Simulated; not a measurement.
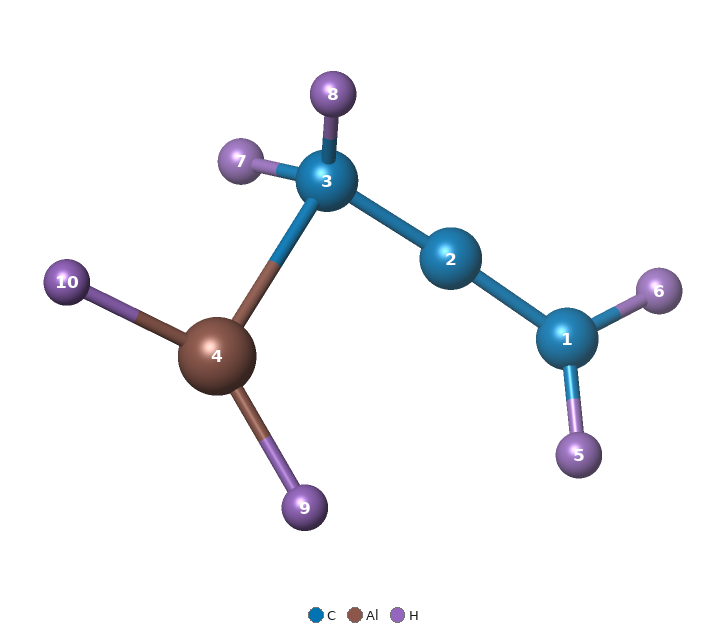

Numbered structure. The species has charge +1 and is a spin singlet. Computed geometry: PBE-D4/def2-SVP optimisation. No frequency run is at hand to confirm it as a minimum.

### Describe the coordination of atom 1.

C1 has 3 neighbours (C2 at 1.30, H5 at 1.11, H6 at 1.11 Å); the arrangement is trigonal planar.

### How are the neighbours of atom 4 arranged?

Al4 has 3 neighbours (C3 at 2.18, H9 at 1.58, H10 at 1.58 Å); the arrangement is trigonal planar.

### What is the geometry at C2?

C2 has 2 neighbours (C1 at 1.30, C3 at 1.35 Å); the arrangement is linear.

### What is the geometry at C3?

C3 has 4 neighbours (C2 at 1.35, Al4 at 2.18, H7 at 1.11, H8 at 1.11 Å); the arrangement is tetrahedral.

Run time: the calculation behind this (10 atoms in its input) needed 26 s (wall time) on 2 threads of Arm Neoverse V2. The host was shared with other jobs. The program was a development build.
